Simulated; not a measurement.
# Phonon dispersion of C

A single layer of C with a hexagonal cell, flat, a = 2.445 Å in the plane. Frequencies computed with LDA by density-functional perturbation theory on 7 × 7 × 1 wavevectors (a plane-wave cutoff of 420 eV and 21 × 21 × 1 k-points). The density of states is smoothed a little.

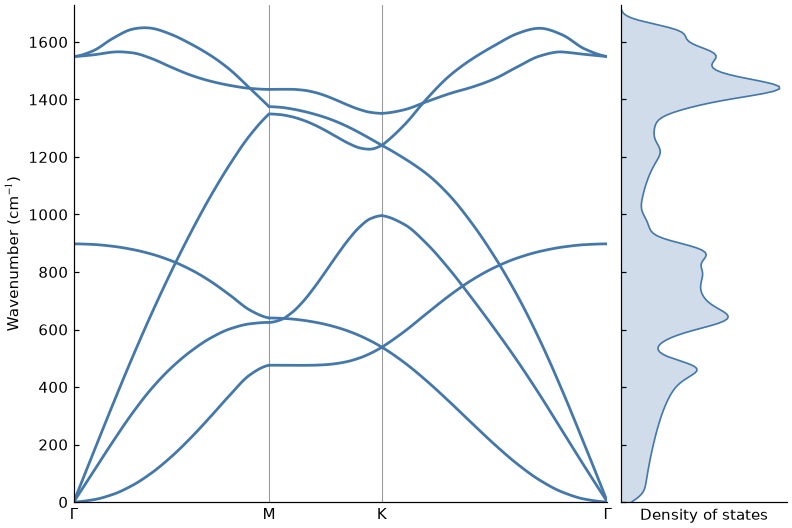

## Read from the plot

1. How many atoms does the primitive cell hold, judging by the number of branches?
2. What is the highest frequency on the path, in cm⁻¹ and in meV?

## Answers

1. Two: there are 6 branches, three for each atom.
2. 1648 cm⁻¹, which is 204.3 meV.

Run time: 79 s on 8 threads of Arm Neoverse V2, shared host (DFPT phonons, LDA, C, 2 atoms, k-mesh 21×21×1, cutoff 420 eV, q-mesh 7×7×1).
